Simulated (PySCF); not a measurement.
**C6H12Si (SMILES C1CC1C1C[SiH2]C1): density, localisation and related maps**

Input file:

```
{"job": {"kind": "nmr", "xc": "PBE0", "basis": "pcSseg-1"}, "charge": 0, "multiplicity": 1}
C      2.295242    -0.503630     0.268615
C      2.176886     0.747572    -0.547507
C      1.017162    -0.198640    -0.454334
C     -0.217743     0.185092     0.314462
C     -1.269293     0.953649    -0.522352
Si    -2.669713    -0.166150     0.133004
C     -1.081587    -1.019354     0.762112
H      2.922839    -1.300487    -0.101323
H      2.304045    -0.410391     1.344262
H      2.722999     0.808407    -1.476803
H      2.105509     1.690664    -0.026832
H      0.804191    -0.793773    -1.336212
H      0.072846     0.779241     1.183975
H     -1.078701     0.846779    -1.589061
H     -1.306911     2.019176    -0.308647
H     -3.477613    -0.884463    -0.852678
H     -3.517497     0.427669     1.168252
H     -0.996508    -1.250952     1.821314
H     -0.815957    -1.921158     0.212290
```

Run with:

```sh
OMP_NUM_THREADS=1 python probes_run.py task.json out
```

Geometry: GFN2-xTB.

Method: PBE0/pcSseg-1, SCF density, gas phase, non-relativistic in PySCF 2.14.0.

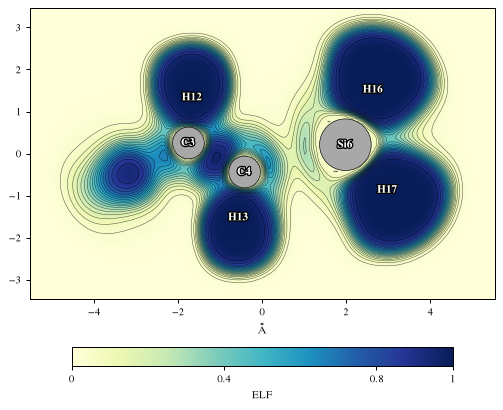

Figure 1. Electron localisation function on the plane of atoms C4, C3 and H12. Grey discs cover the atomic cores.

Question: Interpret the plot.

Answer:
- The section cuts through C, Si and H sites.
- C–C (1.50 Å): the ELF peaks at about 0.95 between the atoms, as expected for a shared electron pair.
- C–H (1.09 Å): the ELF climbs to about 1 towards the hydrogen, as it does in any bond to H: a covalent bond by its length.
- Si–H (1.46 Å): the ELF climbs to about 1 towards the hydrogen.

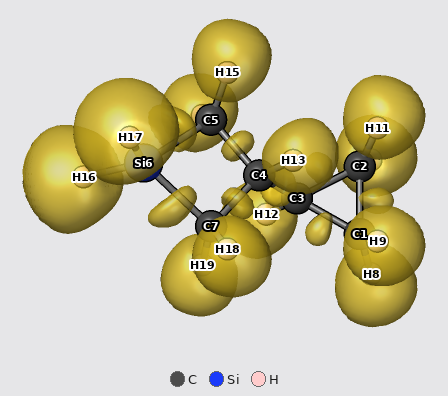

Figure 2. Isosurface of the ELF at 0.85 (yellow), seen at a tilt. Only the valence region is drawn (cores and ρ < 0.01 e/Å³ removed).

Question: What do the ELF domains correspond to?

Answer: The ELF exceeds this value in six regions between bonded C–C atoms (shared pairs), two regions between bonded C–Si atoms (shared pairs) and twelve regions around hydrogen nuclei. Profiles from the grid: C–Si (1.91 Å): the ELF peaks at about 0.95 between the atoms: localised, covalent bonding.

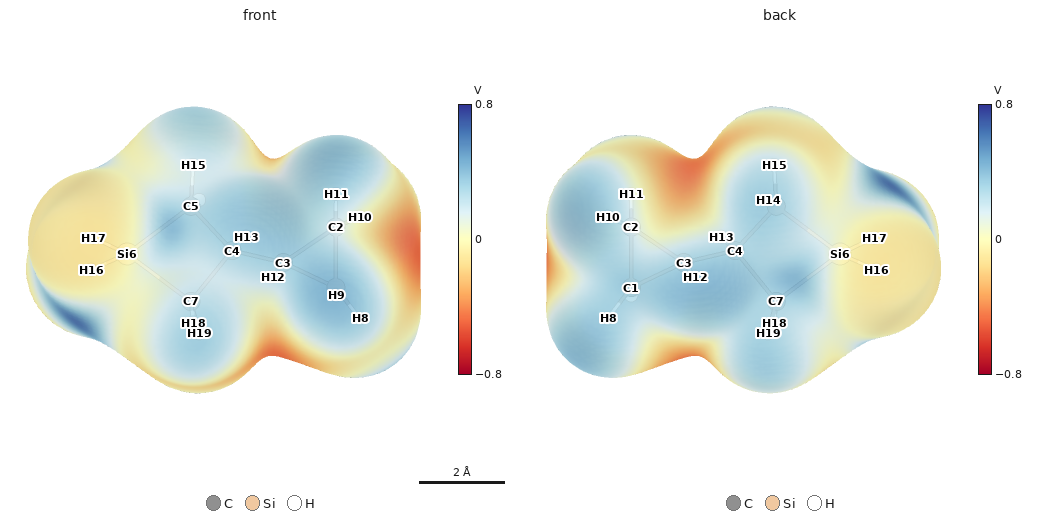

Figure 3. The electrostatic potential painted on the density surface at 0.001 e/bohr³, seen from the front and from behind; the colour scale runs from red (negative) to blue (positive).

Question: Describe the electrostatic potential map.

Answer: The most negative region (about −0.5 V) lies over C1, C2, C5 and C7, the most positive (about +0.6 V) over Si6.

The PBE0/pcSseg-1 NMR shielding run behind this (19 atoms in its input) took 34 s of wall time on one thread of Arm Neoverse V1, with a peak memory of 0.85 GiB. The host was shared, so the time is rough.
